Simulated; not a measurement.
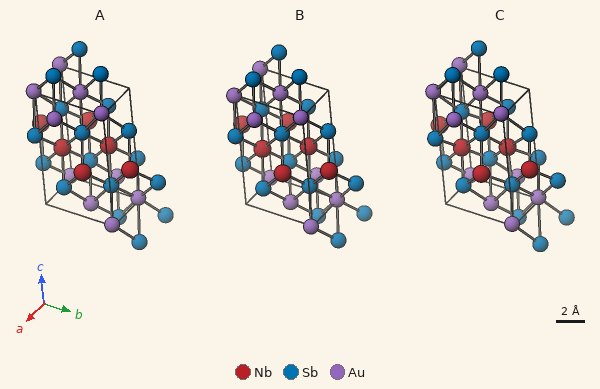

3 geometries from one relaxation of crystalline NbSb₂Au (built on the SnTe2Pb-166 type type), in shuffled order. A ball-and-stick model of the cell of the calculation, reduced to other axes, seen from a free direction. Lengths and directions refer to the drawn axes.

Case: shaken.

Method: DFT, PBEsol, plane waves, PAW. Set-up: plane-wave cutoff 420 eV; k-point mesh 6 × 6 × 4; occupations fermi dirac; smearing width 0.05 eV; no spin polarisation; cell and atoms relaxed; force threshold 0.01 eV/Å; at most 120 steps.

Order the frames from highest to lowest energy.

Answer. C, A, B. They are steps 0, 1, 8, at +1.176 eV per cell of the calculation, +0.194 eV per cell of the calculation relative to the last. After 7 accepted moves (8 points after the start) the energy has fallen by 1.176 eV per cell of the calculation. Largest force component: 3 eV/Å at the start, 0.0016 eV/Å at the end. Pressure: 3.43 GPa at the start and 0.00 GPa at the end. The SCF was repeated once at an unchanged geometry on a basis and grid sized afresh for the cell, which shifted the energy by 1.2 meV per cell of the calculation at most. The atom that moves furthest relative to the cell is a Sb atom (0.28 Å along +c). Largest moves by element: Sb 0.28 Å, Au 0.20 Å, Nb 0.19 Å. The drawn cell changes as follows: a 3.396 → 3.403 Å (+0.2 %), b 5.846 → 5.764 Å (−1.4 %), c 8.836 → 8.723 Å (−1.3 %), α 96.1° → 96.0°, β 100.8° → 101.3°, γ 91.0° → 90.0°; the volume changes by −2.5 %. Some distances before and after: Au–Sb 3.366 → 2.921 Å, Au–Sb 3.299 → 2.921 Å, Nb–Sb 2.535 → 2.854 Å, Au–Sb 3.211 → 2.897 Å. Bond angles that change, for instance: Au–Sb–Nb 167.3° → 178.9°, Sb–Nb–Sb 96.5° → 108.1°, Sb–Nb–Sb 82.6° → 71.9°. The space group (tolerance 0.01 Å) goes from P1 (No. 1) to C2/m (No. 12).

The PBEsol relaxation behind this (8 atoms in its input) took 11 min of wall time on 2 threads of Intel Xeon at 2.5 GHz (Skylake/Cascade Lake), with a peak memory of 0.98 GiB. The command was `dft run input.yaml --threads 2 --pin off --max-ram 2211MiB --backend cpu --events-out ev --progress --plain --runs-dir out`. The host was shared with other jobs. The program was a development build.
